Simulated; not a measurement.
A series of calculations on C₂H₆BSi

### Relaxation

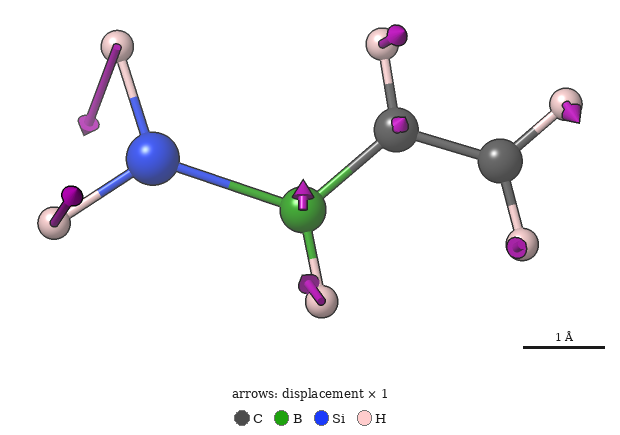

This is a relaxation of C2H6BSi (charge +1). The starting structure is drawn; purple arrows show the displacements, at their true length. The two geometries are superimposed by the best rigid fit.

A ball-and-stick model, seen face on.

The run was meant to prepare an end point of a later path (torsion) calculation, from a guessed geometry; whether the relaxed structure still is that end point isn't judged here.

Theory: RKS PBE-D4/def2-SVP. (no spin polarisation; force threshold 0.015 eV/Å; at most 40 steps)

Question: Which element moves most?

Answer: Hydrogen: up to 1.63 Å, against 0.41 Å for boron.

Question: What happened in the run?

Answer: The atom that moves furthest after the best rigid fit is an H atom (1.63 Å). By element the largest moves are H 1.63 Å, B 0.41 Å, C 0.30 Å, Si 0.09 Å. Among the contacts that change: B–H 1.173 → 1.241 Å, H–Si 1.467 → 1.501 Å, C–H 1.079 → 1.103 Å, B–C 1.528 → 1.507 Å. Among the angles between lasting bonds that change: Si–B–H 120.3° → 97.4°, C–B–Si 120.4° → 139.4°, H–Si–H 105.8° → 112.5°. Among other motions, groups turn about B–Si by about 90°. The energy falls by 7.32 kcal/mol in 18 accepted moves (19 points after the start). Largest force component: 1.1 eV/Å at the start, 0.013 eV/Å at the end. The line search rejected the trial step at point 11 of the run, counted from 0.

### Relaxation

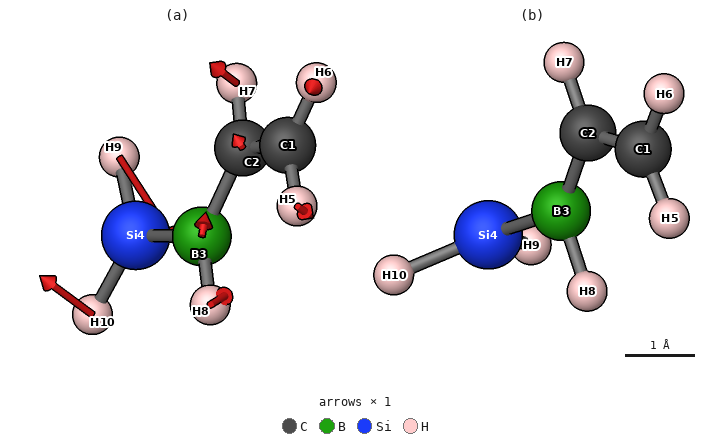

The structure of C2H6BSi (charge +1) before (left) and after (right) a relaxation, at one scale. The red arrows give the displacements, at their true length.

The picture is a ball-and-stick view, seen from a free direction.

The run was meant to prepare an end point of a later path (torsion) calculation, from a guessed geometry; whether the relaxed structure still is that end point isn't judged here.

Theory: RKS PBE-D4/def2-SVP.

Input file:
```yaml
crystal:
  periodic: [false, false, false]
  atoms:
    - { symbol: C, position_ang: [-1.35488, 1.49429, -0.56756] }
    - { symbol: C, position_ang: [-0.56349, 0.68219, 0.16515] }
    - { symbol: B, position_ang: [0.28331, -0.42335, -0.46406] }
    - { symbol: Si, position_ang: [1.43371, -1.56278, 0.66094] }
    - { symbol: H, position_ang: [-1.42745, 1.39572, -1.63956] }
    - { symbol: H, position_ang: [-1.94961, 2.27583, -0.11914] }
    - { symbol: H, position_ang: [-0.55694, 0.8605, 1.23602] }
    - { symbol: H, position_ang: [0.24138, -0.58703, -1.62479] }
    - { symbol: H, position_ang: [1.60229, -1.51151, 2.11685] }
    - { symbol: H, position_ang: [2.30511, -2.65107, 0.19483] }
total_charge: 1
basis:
  gaussian: { orbitals: def2-SVP }
hamiltonian:
  xc: pbe
  dispersion: d4
relax:
  f_tol: 0.015
  max_steps: 40
```

Run as
```bash
dft run input.yaml --threads 1 --pin off --max-ram 2048MiB --backend cpu --events-out ev --progress --plain --runs-dir out
```

### Summarise the run.

Over 22 accepted moves (24 points after the start) the energy falls by 7.35 kcal/mol. Largest force component: 1.1 eV/Å at the start, 0.0094 eV/Å at the end. The line search rejected the trial steps at points 4, 14 of the run, counted from 0. The largest move after the best rigid fit is that of H9, 1.62 Å. Largest moves by element: H 1.62 Å, B 0.42 Å, C 0.31 Å, Si 0.08 Å. Among the contacts that change: B3–H8 1.173 → 1.243 Å, Si4–H10 1.470 → 1.501 Å, C1–H5 1.079 → 1.104 Å, C2–B3 1.528 → 1.507 Å. Bond angles that change, for instance: Si4–B3–H8 120.3° → 96.5°, C2–B3–Si4 120.4° → 140.3°, H9–Si4–H10 105.8° → 112.5°. Among other motions, groups turn about B3–Si4 by about 90°. Cost: 54 s on 1 thread of Intel(R) Xeon(R) Platinum 8375C CPU @ 2.90GHz (Ice Lake) (shared host), peak memory 0.14 GiB.

### Path

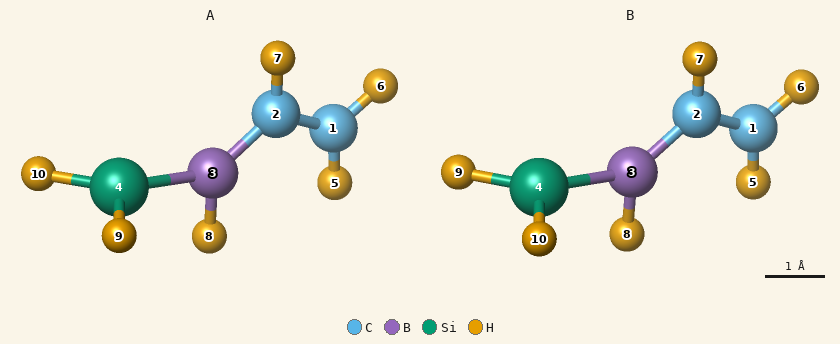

The two relaxed end points of a path for C2H6BSi (charge +1). A ball-and-stick model, seen at a tilt.

Method: RKS PBE-D4/def2-SVP.

Input
```yaml
crystal:
  periodic: [false, false, false]
  atoms:
    - { symbol: C, position_ang: [-1.338183, 1.525494, -0.662355] }
    - { symbol: C, position_ang: [-0.436769, 0.984742, 0.217336] }
    - { symbol: B, position_ang: [0.173158, -0.364229, -0.066235] }
    - { symbol: Si, position_ang: [1.445784, -1.623766, 0.738722] }
    - { symbol: H, position_ang: [-1.636479, 0.996121, -1.583434] }
    - { symbol: H, position_ang: [-1.805723, 2.510327, -0.486057] }
    - { symbol: H, position_ang: [-0.179246, 1.561556, 1.122027] }
    - { symbol: H, position_ang: [-0.097834, -1.034048, -1.075729] }
    - { symbol: H, position_ang: [2.873556, -1.723694, 0.286648] }
    - { symbol: H, position_ang: [1.001738, -2.832494, 1.509066] }
total_charge: 1
basis:
  gaussian: { orbitals: def2-SVP }
hamiltonian:
  xc: pbe
  dispersion: d4
neb:
  order_check: false
  images: 5
  f_tol: 0.05
  max_iterations: 60
  initial_path: idpp
  final_atoms:
    - { symbol: C, position_ang: [-1.33844862, 1.52447153, -0.66452011] }
    - { symbol: C, position_ang: [-0.43841196, 0.99059641, 0.22118367] }
    - { symbol: B, position_ang: [0.17351553, -0.35945766, -0.0495494] }
    - { symbol: Si, position_ang: [1.44909449, -1.62234314, 0.7384834] }
    - { symbol: H, position_ang: [-1.63578133, 0.98705452, -1.5814605] }
    - { symbol: H, position_ang: [-1.80485105, 2.51161645, -0.49834755] }
    - { symbol: H, position_ang: [-0.18082945, 1.5747348, 1.12107589] }
    - { symbol: H, position_ang: [-0.0983139, -1.04165618, -1.05221821] }
    - { symbol: H, position_ang: [1.00820985, -2.83228591, 1.50877763] }
    - { symbol: H, position_ang: [2.86581843, -1.73272183, 0.25656419] }
```

Command:
```bash
dft run input.yaml --threads 1 --pin off --max-ram 2048MiB --backend cpu --events-out ev --progress --plain --runs-dir out
```

Q: What barrier does the band find between them, and by what path?

A: The barrier is about 15.8 kJ/mol in both directions, with image 3 at the top; the ends have the same energy. The motion is a rotation about the B3–Si4 bond. No bond forms or breaks between the ends. Bond angles that change up to the highest image, for instance: C2–B3–Si4 139.4° → 119.4°, Si4–B3–H8 97.4° → 115.8°. The band converged in 10 iterations. The largest component of the band force went from 1.6 to 0.015 eV/Å. The climbing image converged on the top of the path. Its vibrational analysis gives one imaginary mode (172i cm⁻¹), as a transition state must have.

Energies of the converged images:

```json
{"image": "0", "path (Å)": "0.00", "E (kJ/mol)": "0.0"}
{"image": "1", "path (Å)": "0.86", "E (kJ/mol)": "4.0"}
{"image": "2", "path (Å)": "1.71", "E (kJ/mol)": "11.6"}
{"image": "3", "path (Å)": "2.57", "E (kJ/mol)": "15.8"}
{"image": "4", "path (Å)": "3.43", "E (kJ/mol)": "11.6"}
{"image": "5", "path (Å)": "4.30", "E (kJ/mol)": "3.9"}
{"image": "6", "path (Å)": "5.17", "E (kJ/mol)": "0.0"}
```

The geometry at the top of the path:

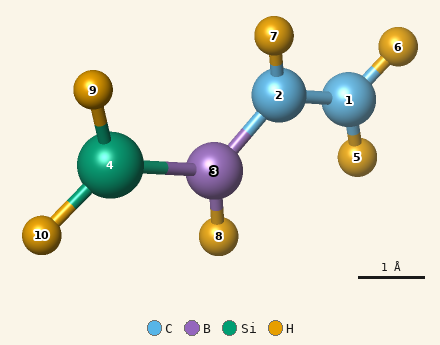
